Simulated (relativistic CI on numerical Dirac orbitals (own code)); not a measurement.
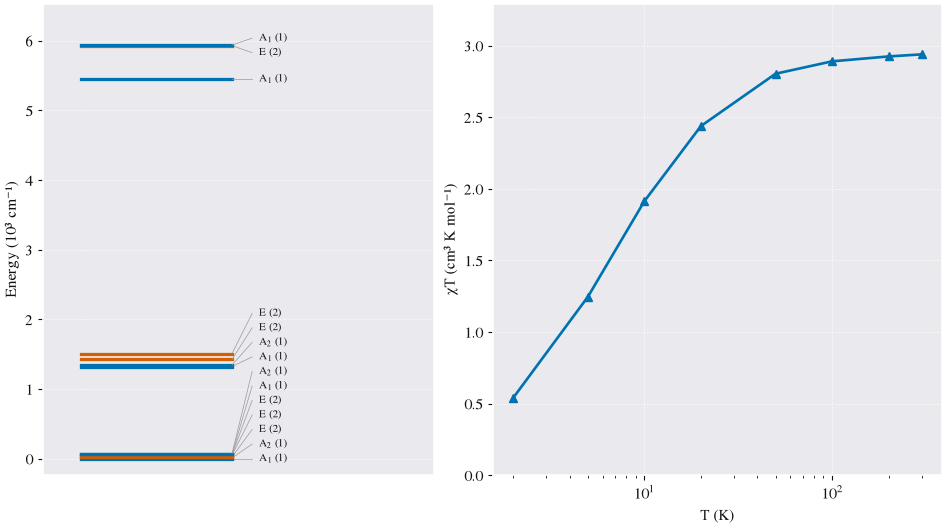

Cr²⁺ (3d⁴) in a field of D3d symmetry with 10Dq = 13,800, Dσ = −760, Dτ = −380 cm⁻¹. Labels give the double-group representation and, in brackets, the degeneracy; the lowest 14 of 141 levels are drawn. Method of calculation: relativistic configuration interaction, KLI exchange-only orbitals, Breit term, model QED, valence Slater integrals scaled by 0.65 (in-house radial CI code). One open-shell configuration in a parametric field without covalency; powder susceptibility by Van Vleck's formula.

Q: Describe the ground state and the magnetism.

A: The free ion's lowest level is ⁵D₀. The ground level is A₁, a singlet, with total spin S = 1.96 (from expectation values). The next level lies at 9.3 cm⁻¹ (A₂). The field lowers the ground state by 7,130 cm⁻¹ against the free ion. χT is 0.540 cm³ K mol⁻¹ at 2 K, 2.80 at 50 K and 2.94 at 300 K, an effective moment of 4.85 μB at room temperature.

Limits of the model: the configuration is the one typed, which at low charge need not be the free ion's ground configuration.
